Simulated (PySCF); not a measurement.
## Electronic structure of C7H11ClO (SMILES O=C(Cl)C1CCCCC1) in real space

```xyz
20

O     1.7888   -1.4782    1.2893
C     1.9055   -0.5236    0.6004
Cl    3.2337    0.6166    0.9398
C     1.1056   -0.1108   -0.5968
C     0.4765    1.2779   -0.4052
C    -0.6016    1.2391    0.6727
C    -1.6866    0.2346    0.2984
C    -1.0847   -1.1571    0.1345
C     0.0251   -1.1519   -0.9141
H     1.8153   -0.0525   -1.4310
H     1.2487    2.0022   -0.1454
H     0.0295    1.5836   -1.3533
H    -0.1534    0.9542    1.6271
H    -1.0358    2.2339    0.7895
H    -2.1570    0.5438   -0.6383
H    -2.4579    0.2145    1.0700
H    -0.6777   -1.4927    1.0888
H    -1.8587   -1.8658   -0.1661
H     0.4792   -2.1425   -0.9717
H    -0.3997   -0.9145   -1.8917
```

Geometry: GFN2-xTB.

All numbers below come from PBE0/pcSseg-1, SCF density, gas phase, non-relativistic in PySCF.

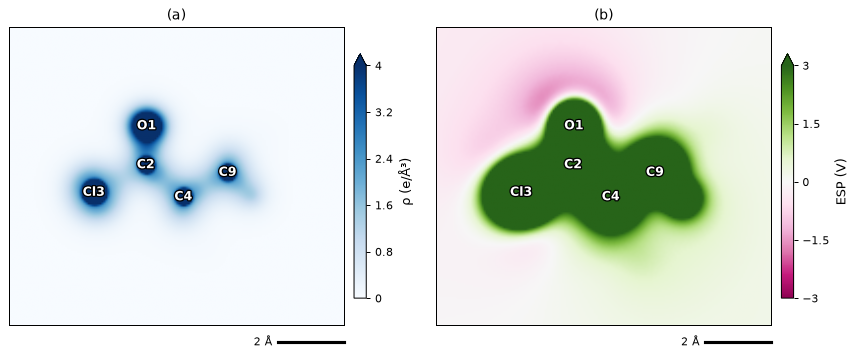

Figure 1. (a) electron density; (b) molecular electrostatic potential on the plane of atoms Cl3, C2 and C4.

Interpret the plot.

The plane passes through O, C and Cl nuclei.
C–O (1.18 Å): ρ is about 3.5 e/Å³ halfway.
C–C (1.50 Å): the density is about 1.8 e/Å³ at the midpoint.
C–Cl (1.78 Å): ρ is about 1.3 e/Å³ halfway.
In this plane, outside the dense part of the molecule, the potential is most negative (−1.6 V) near O1.

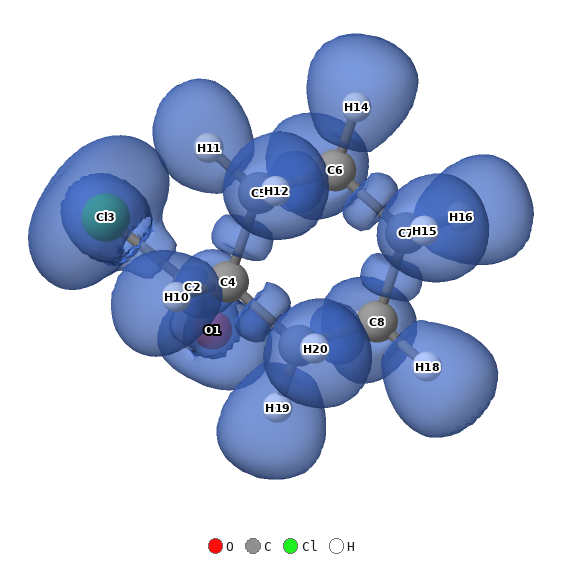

Figure 2. Isosurface of the electron localisation function at 0.75 (blue), seen across its widest extent. Only the valence region is drawn (cores and ρ < 0.01 e/Å³ removed).

Describe the localisation domains.

The surface consists of seven regions between bonded C–C atoms (shared pairs), eleven regions around hydrogen nuclei, one region on Cl in which the atom's valence shell and bonds are merged and one region on O in which the atom's valence shell and bonds are merged.


C–O (1.18 Å): the ELF peaks at about 0.85 between the atoms; a multiple bond. C–C (1.50 Å): the ELF peaks at about 0.95 between the atoms (localised, covalent bonding).

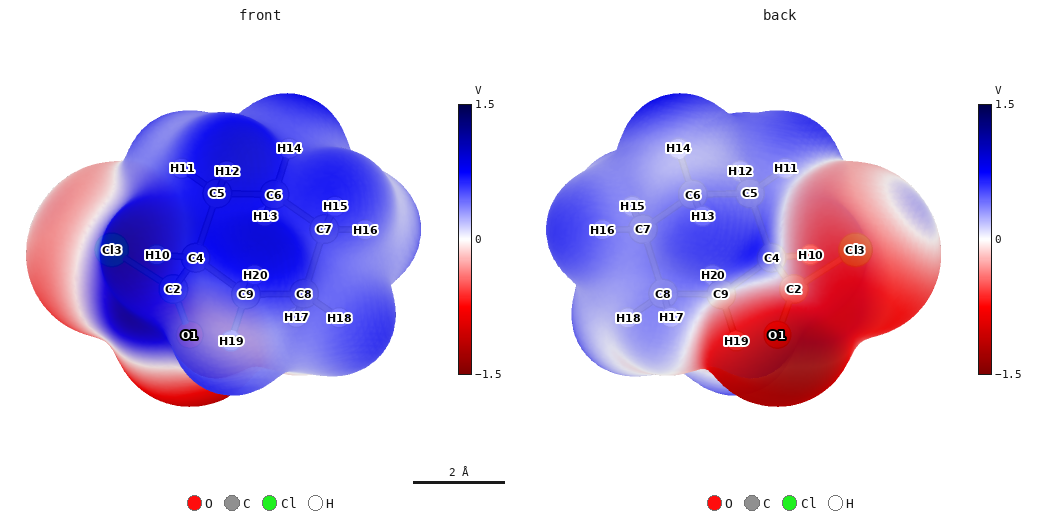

Figure 3. The electrostatic potential painted on the density surface at 0.002 e/bohr³, seen from the front and from behind; red is negative and blue positive.

Describe the electrostatic potential map.

The most negative region (about −1.3 V) lies over O1, the most positive (about +1.1 V) over C2 and H10. Cl3 shows a σ-hole: about +0.2 V at the tip opposite its bond, against about −0.3 V on its flanks. O1 is a likely acceptor of a hydrogen bond.

What dipole moment does the calculation give?

Its dipole moment is 3.02 D.

Cost: the PBE0/pcSseg-1 NMR shielding run behind this (20 atoms in its input) took 45 s of wall time on one thread (processor not recorded).
